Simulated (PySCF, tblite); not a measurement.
# Ca5F10H6O3: electronic excitations, NMR shifts

What do calculations give for the electronic excitations, NMR shifts of Ca5F10H6O3?

Programs: tblite 0.8.0 and PySCF 2.14.0, with routines of our own; each step states its level. All values are computed. Atoms count from 0.

## 1. The system as given

24 atoms, charge 0, multiplicity 1; geometry from: force field, distance geometry or constructed start.

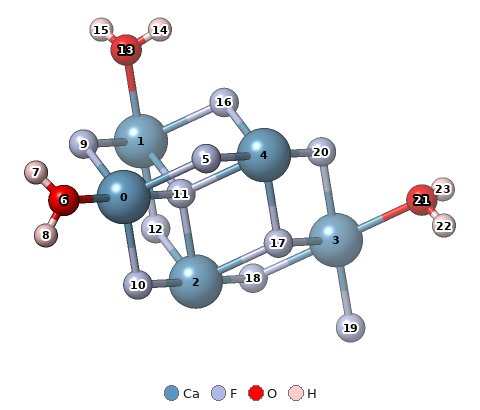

The starting geometry (calcium blue, fluorine light blue, oxygen red, hydrogen pink); sticks join atoms by distance alone.

## 2. Relaxing the molecule with GFN2-xTB

What the job is given:

```
{"job": {"kind": "relax", "xc": "GFN2-xTB", "basis": "xTB"}, "charge": 0, "multiplicity": 1}
Ca    -1.979800    -1.315500    -1.916800
Ca    -1.987900     1.420400     0.809400
Ca     0.752000     1.415500    -1.914200
Ca     3.477600     1.422200     0.810100
Ca     0.745800    -1.314900     0.819700
F     -0.622200    -2.679900    -0.552000
O     -3.399100    -2.726500    -3.333000
H     -4.327700    -2.736700    -3.002400
H     -3.407700    -2.404500    -4.262000
F     -3.353200     0.051300    -0.547800
F     -0.621000     0.050900    -3.283000
F     -0.621400     0.050100    -0.549400
F     -0.622300     2.784300    -0.544400
O     -3.397000     0.002700     2.228100
H     -2.881000    -0.391900     2.968400
H     -4.138400     0.524300     2.637500
F     -0.618500     0.054000     2.183000
F      2.111500     0.048700    -0.550400
F      2.112000     2.785400    -0.546900
F      4.846900     2.784500    -0.546700
F      2.110300     0.055900     2.183600
O      4.891900     0.004800     2.230600
H      5.633600    -0.392400     1.717100
H      5.289000     0.519400     2.966700
```

Command:

```
$ OMP_NUM_THREADS=1 python large_run.py task.json out
```

This one command runs all jobs of the session in turn.

Log:

```text
step      E/eV     max force
  0   -1788.79927    1.598
  1   -1789.07403    1.528
  2   -1789.73234    2.758
  3   -1790.57579    3.282
  4   -1791.00592    1.638
  5   -1791.12526    0.658
  6   -1791.19109    0.571
  7   -1791.29042    1.169
  8   -1791.41450    1.562
  9   -1791.51205    1.175
 10   -1791.57080    0.377
 11   -1791.59832    0.406
 12   -1791.64009    0.687
 13   -1791.69968    0.804
 14   -1791.75475    0.542
 15   -1791.79295    0.500
 16   -1791.82881    0.423
 17   -1791.86664    0.541
 18   -1791.90391    0.549
 19   -1791.93162    0.327
 20   -1791.95411    0.358
 21   -1791.98065    0.487
 22   -1792.02897    0.643
 23   -1792.08282    0.748
 24   -1792.11803    0.372
 25   -1792.14884    0.350
 26   -1792.17129    0.458
 27   -1792.20305    0.624
 28   -1792.24741    0.659
 29   -1792.29272    0.462
 30   -1792.31217    0.428
 31   -1792.33562    0.699
 32   -1792.36072    1.304
 33   -1792.39196    0.995
 34   -1792.41751    1.006
 35   -1792.44189    0.385
 36   -1792.45818    0.323
 37   -1792.48423    0.499
 38   -1792.51776    0.477
 39   -1792.53963    0.321
 40   -1792.55904    0.469
 41   -1792.57620    0.372
 42   -1792.60542    0.334
 43   -1792.62858    0.357
 44   -1792.66373    0.543
 45   -1792.68886    0.390
 46   -1792.70773    0.313
 47   -1792.72030    0.454
 48   -1792.73190    0.257
 49   -1792.74544    0.223
 50   -1792.76454    0.335
 51   -1792.77321    0.348
 52   -1792.78545    0.258
 53   -1792.79590    0.251
 54   -1792.80996    0.212
 55   -1792.82052    0.186
 56   -1792.82709    0.195
 57   -1792.83196    0.176
 58   -1792.83920    0.174
 59   -1792.84992    0.141
 60   -1792.85815    0.140
 61   -1792.86310    0.148
 62   -1792.86722    0.130
 63   -1792.87308    0.136
 64   -1792.88083    0.141
 65   -1792.88709    0.163
 66   -1792.89116    0.127
 67   -1792.89487    0.110
 68   -1792.90130    0.125
 69   -1792.91018    0.145
 70   -1792.91844    0.158
 71   -1792.92288    0.167
 72   -1792.92606    0.168
 73   -1792.92971    0.139
 74   -1792.93789    0.156
 75   -1792.94383    0.166
 76   -1792.94830    0.131
 77   -1792.95248    0.143
 78   -1792.95862    0.166
 79   -1792.96722    0.253
 80   -1792.97598    0.192
 81   -1792.97882    0.436
 82   -1792.98555    0.137
 83   -1792.99022    0.148
 84   -1792.99960    0.294
 85   -1793.00889    0.330
 86   -1793.01825    0.296
 87   -1793.02690    0.187
 88   -1793.03531    0.203
 89   -1793.04346    0.392
 90   -1793.05139    0.242
 91   -1793.06076    0.205
 92   -1793.06900    0.268
 93   -1793.07878    0.213
 94   -1793.09049    0.289
 95   -1793.10349    0.324
 96   -1793.11974    0.298
 97   -1793.13485    0.576
 98   -1793.16080    0.484
 99   -1793.18043    0.474
100   -1793.20873    0.315
101   -1793.22663    0.287
102   -1793.24140    0.458
103   -1793.27023    0.436
104   -1793.30042    0.801
105   -1793.33378    0.600
106   -1793.37498    0.535
107   -1793.40644    0.482
108   -1793.42690    0.428
109   -1793.44978    0.697
110   -1793.48675    0.305
111   -1793.51741    0.235
112   -1793.53690    0.305
113   -1793.54850    0.393
114   -1793.55932    0.266
115   -1793.57217    0.237
116   -1793.58969    0.327
117   -1793.60333    0.381
118   -1793.61717    0.252
119   -1793.62267    0.133
120   -1793.62672    0.192
121   -1793.63293    0.308
122   -1793.63994    0.274
123   -1793.64601    0.217
124   -1793.64997    0.130
125   -1793.65352    0.118
126   -1793.65644    0.145
127   -1793.65990    0.131
128   -1793.66372    0.114
129   -1793.66763    0.106
130   -1793.67102    0.105
131   -1793.67334    0.114
132   -1793.67524    0.139
133   -1793.67781    0.125
134   -1793.68092    0.170
135   -1793.68357    0.112
136   -1793.68552    0.121
137   -1793.68718    0.107
138   -1793.68952    0.105
139   -1793.69228    0.098
140   -1793.69565    0.127
141   -1793.69890    0.195
142   -1793.70194    0.223
143   -1793.70480    0.202
144   -1793.70776    0.164
145   -1793.71067    0.108
146   -1793.71342    0.095
147   -1793.71602    0.131
148   -1793.71888    0.094
149   -1793.72144    0.113
150   -1793.72375    0.092
151   -1793.72562    0.159
152   -1793.72786    0.155
153   -1793.73078    0.145
154   -1793.73499    0.147
155   -1793.73756    0.157
156   -1793.74026    0.116
157   -1793.74255    0.097
158   -1793.74601    0.089
159   -1793.74929    0.125
160   -1793.75211    0.167
161   -1793.75406    0.112
162   -1793.75660    0.120
163   -1793.76057    0.113
164   -1793.77423    0.252
165   -1793.78542    0.283
166   -1793.80060    0.419
167   -1793.80973    0.404
168   -1793.82436    0.275
169   -1793.83188    0.242
170   -1793.84161    0.195
171   -1793.84940    0.221
172   -1793.85691    0.140
173   -1793.86032    0.313
174   -1793.86435    0.138
175   -1793.86912    0.160
176   -1793.87807    0.195
177   -1793.88728    0.184
178   -1793.89352    0.175
179   -1793.89730    0.113
180   -1793.90014    0.110
181   -1793.90331    0.107
182   -1793.90717    0.153
183   -1793.91143    0.207
184   -1793.91593    0.223
185   -1793.92151    0.221
186   -1793.92788    0.243
187   -1793.93323    0.154
188   -1793.93738    0.207
189   -1793.94140    0.197
190   -1793.94638    0.195
191   -1793.95634    0.202
192   -1793.96873    0.199
193   -1793.97739    0.372
194   -1793.97168    0.672
195   -1793.98654    0.218
196   -1793.98932    0.139
197   -1793.99474    0.202
198   -1794.00221    0.239
199   -1794.00601    0.289
200   -1794.01155    0.261
201   -1794.01592    0.204
202   -1794.02046    0.146
203   -1794.02391    0.088
204   -1794.02756    0.089
205   -1794.03161    0.141
206   -1794.03568    0.148
207   -1794.03973    0.166
208   -1794.04239    0.102
209   -1794.04412    0.086
210   -1794.04524    0.112
211   -1794.04614    0.087
212   -1794.04722    0.054
213   -1794.04855    0.070
214   -1794.05123    0.092
215   -1794.05441    0.102
216   -1794.05680    0.069
217   -1794.05777    0.054
218   -1794.05826    0.043
219   -1794.05879    0.040
220   -1794.05953    0.038
221   -1794.06048    0.067
222   -1794.06138    0.057
223   -1794.06204    0.056
224   -1794.06253    0.043
225   -1794.06297    0.043
226   -1794.06351    0.039
227   -1794.06433    0.061
228   -1794.06541    0.061
229   -1794.06641    0.051
230   -1794.06705    0.040
231   -1794.06740    0.041
232   -1794.06771    0.037
233   -1794.06813    0.042
234   -1794.06865    0.048
235   -1794.06916    0.052
236   -1794.06956    0.048
237   -1794.06986    0.035
238   -1794.07009    0.033
239   -1794.07027    0.029
240   -1794.07043    0.029
241   -1794.07059    0.033
242   -1794.07076    0.031
243   -1794.07091    0.023
244   -1794.07100    0.016
```

Relaxation path:

```csv
step,energy from step 0 (eV),largest force (eV/Å)
0,0.0000,1.5973
1,-0.2748,1.5282
2,-0.9331,2.7579
3,-1.7765,3.2827
4,-2.2067,1.6384
5,-2.3260,0.6571
6,-2.3918,0.5708
7,-2.4912,1.1690
8,-2.6152,1.5617
29,-3.4934,0.4625
50,-3.9653,0.3350
71,-4.1236,0.1672
92,-4.2697,0.2681
113,-4.7492,0.3930
134,-4.8817,0.1698
155,-4.9383,0.1573
176,-5.0788,0.1956
197,-5.1955,0.2019
218,-5.2590,0.0424
240,-5.2712,0.0291
241,-5.2713,0.0325
242,-5.2715,0.0312
243,-5.2716,0.0230
244,-5.2717,0.0157
```

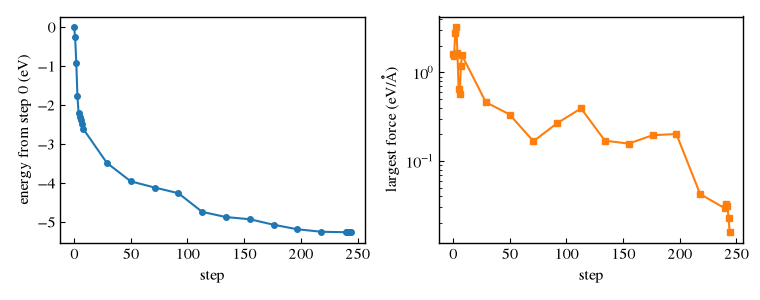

Energy and largest force along the relaxation.

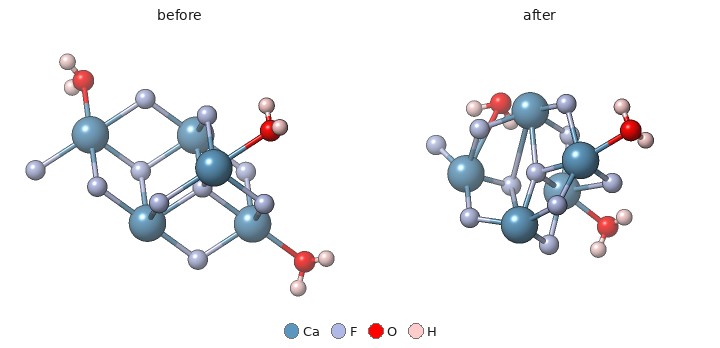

Before and after, at one scale.

Close pairs (by a distance rule), those that changed most:

```csv
bond,before (Å),after (Å),change (Å)
Ca0–F17,4.524,2.038,-2.486
Ca4–H22,5.054,2.638,-2.417
Ca4–O21,4.574,2.196,-2.379
Ca2–F17,2.361,3.765,+1.403
Ca4–F17,2.367,3.328,+0.961
Ca3–O21,2.455,3.129,+0.674
Ca1–Ca2,3.863,3.249,-0.614
Ca0–Ca4,3.862,3.273,-0.590
```

The final coordinates are the input of the step that follows.

## 3. Electronic excitations: TDA PBE0/def2-SVP

What the job is given:

```
{"job": {"kind": "uv", "basis": "def2-SVP", "grid": 1, "kgrid": 0, "vcut": 1.5, "nstates": 6, "ntriplets": 2, "tda": true, "delta": ["ip_vertical"], "pop": true, "xc": "PBE0"}, "charge": 0, "multiplicity": 1}
Ca    -0.030885    -0.950571    -1.149616
Ca    -2.014515     0.935055     0.882186
Ca    -0.445656     2.274262    -1.628048
Ca     2.741476     1.216697    -0.650239
Ca     1.024082    -0.122830     1.835652
F      0.314789    -1.714159     0.721758
O     -1.345120    -2.082373    -2.439609
H     -2.124683    -1.957625    -1.874854
H     -1.450419    -1.416920    -3.136428
F     -2.374194    -0.670078    -0.241920
F     -0.649346     0.593391    -2.698949
F     -0.087421     0.885836    -0.035585
F     -2.174831     2.488543    -0.441229
O     -3.541834     0.079315     2.181007
H     -2.919185    -0.174279     2.878991
H     -3.670434    -0.728886     1.661550
F     -0.822033     0.313568     2.610668
F      1.968860    -0.597963    -1.319851
F      1.507648     2.607450    -1.733138
F      4.491398     0.665947    -0.079054
F      2.069258     1.522480     1.270014
O      2.969886    -1.071979     1.470565
H      2.859803    -1.624497     0.681454
H      3.696815    -0.458528     1.239707
```

With the program's defaults for keys left out, this is: TDA PBE0/def2-SVP, vertical, gas phase, core orbitals frozen in the response, virtual orbitals cut by energy.

Log:

```text
start: PBE on a coarse grid of 28432 points
cycle   1  E = -4612.2385237499  dE =  1.547e+00  |g| = 2.190e+00  |ddm| = 6.298e+00
cycle   2  E = -4608.3788443679  dE =  3.860e+00  |g| = 5.176e+00  |ddm| = 6.793e+00
cycle   3  E = -4613.0165257900  dE = -4.638e+00  |g| = 5.539e-01  |ddm| = 5.556e+00
cycle   4  E = -4613.0602938814  dE = -4.377e-02  |g| = 3.018e-01  |ddm| = 7.812e-01
cycle   5  E = -4613.0753516535  dE = -1.506e-02  |g| = 6.356e-02  |ddm| = 2.918e-01
cycle   6  E = -4613.0759527708  dE = -6.011e-04  |g| = 3.197e-02  |ddm| = 9.759e-02
cycle   7  E = -4613.0761220237  dE = -1.693e-04  |g| = 6.347e-03  |ddm| = 2.939e-02
final grid: 110842 points
cycle   8  E = -4613.4592446616  dE = -1.600e-02  |g| = 1.580e-01  |ddm| = 6.805e-01
cycle   9  E = -4613.4541110054  dE =  5.134e-03  |g| = 2.381e-01  |ddm| = 4.047e-01
cycle  10  E = -4613.4633920260  dE = -9.281e-03  |g| = 8.587e-03  |ddm| = 2.110e-01
cycle  11  E = -4613.4633990916  dE = -7.066e-06  |g| = 5.408e-03  |ddm| = 1.342e-02
cycle  12  E = -4613.4634021282  dE = -3.037e-06  |g| = 6.913e-04  |ddm| = 3.980e-03
cycle  13  E = -4613.4634006118  dE =  1.516e-06  |g| = 3.405e-04  |ddm| = 1.163e-03
cycle  14  E = -4613.4633986208  dE =  1.991e-06  |g| = 4.340e-05  |ddm| = 3.024e-04
converged SCF energy = -4613.4633986208

Static polarisability (au): isotropic 91.094, principal 85.085 90.880 97.316

Singlet excitations
state   eV       nm        f      main configurations
  1   7.1726    172.9   0.00522   H->L 0.63, H-1->L 0.28
  2   7.1799    172.7   0.00247   H-1->L 0.63, H->L 0.28
  3   7.3698    168.2   0.01027   H-2->L 0.91
  4   7.5480    164.3   0.00358   H->L+1 0.53, H-1->L+1 0.29, H->L+2 0.10
  5   7.5545    164.1   0.00285   H-1->L+1 0.53, H->L+1 0.29, H-1->L+2 0.10
  6   7.7450    160.1   0.01090   H-2->L+1 0.68, H-2->L+2 0.13

Triplet excitations (Tamm-Dancoff, eV): 7.1565 7.1641
```

Run time: 4.2 min. Hardware: 1 thread of Arm Neoverse N1, shared host; peak memory 0.65 GiB.

Warnings kept with the result: ip_vertical: open-shell SCF did not converge.

Frontier orbitals and where they lie:

```csv
orbital,eV,atoms
HOMO−4,-9.78,"F9 44 %, F5 32 %, F17 10 %"
HOMO−3,-9.57,"O21 49 %, F20 31 %"
HOMO−2,-8.69,"F19 87 %, Ca3 6 %"
HOMO−1,-8.50,"F19 88 %, Ca3 7 %"
HOMO,-8.49,"F19 90 %, Ca3 5 %"
LUMO,-0.71,"Ca2 46 %, Ca1 25 %, Ca4 8 %"
LUMO+1,-0.36,"Ca2 43 %, Ca1 22 %, Ca4 17 %"
LUMO+2,0.00,"Ca4 56 %, Ca1 21 %, Ca3 9 %"
LUMO+3,0.08,"Ca0 62 %, H8 8 %, Ca1 7 %"
```

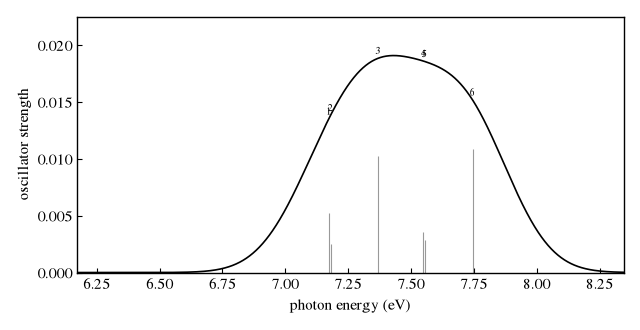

Absorption spectrum from the 6 singlet states computed; above the last one it falls off for lack of states. Lines are broadened to a width of 0.40 eV (Gaussian).

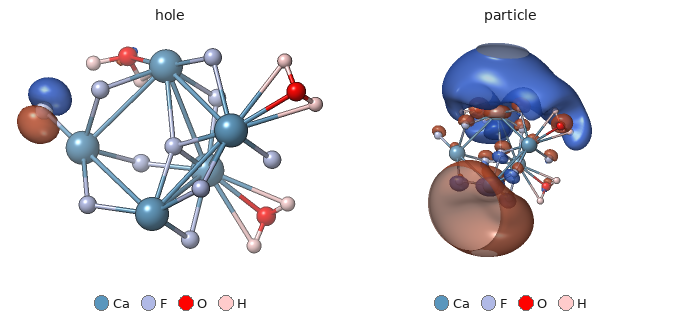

Leading natural transition orbitals of singlet state 6: the electron leaves the hole (left) for the particle orbital (right).

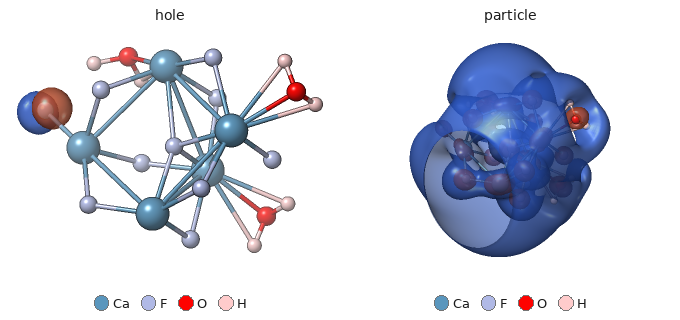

Leading natural transition orbitals of singlet state 1: the electron leaves the hole (left) for the particle orbital (right).

Further results of this job:

```csv
property,computed
dipole moment (D),6.16
polarisability (Å³),13.50
HOMO–LUMO gap (eV),7.78
−ε(HOMO) (eV),8.49
```

The fields below are evaluated on a grid from the run's orbitals.

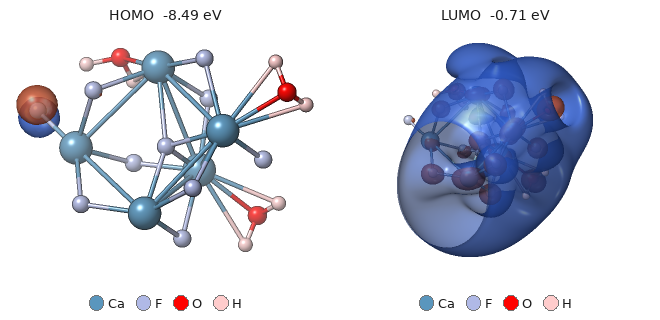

Frontier orbitals at PBE0/def2-SVP; each surface holds 70 % of the orbital's density, blue and red mark the sign. The LUMO is diffuse and is cut off by the edge of the grid.

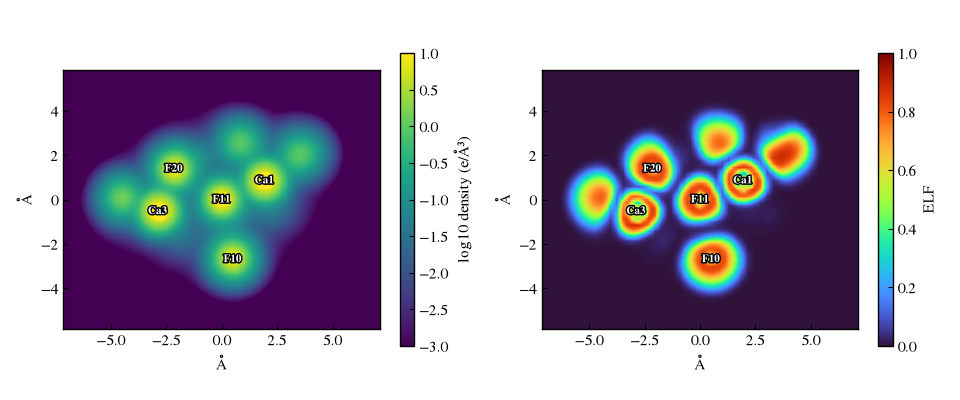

Density (left) and ELF (right) in a plane through or near 5 of the atoms.

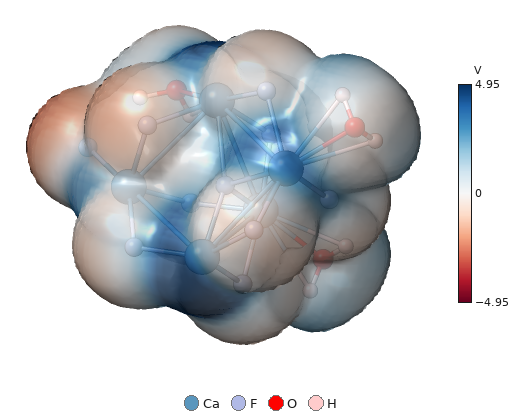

The potential that a unit positive charge feels on the 0.002 e/bohr³ surface, from -2.48 V near F19 to 4.95 V near Ca2.

In these pictures sticks join atoms by distance alone, so bonds to metals can be missing or extra.

(Continued in part 2 of 2.)
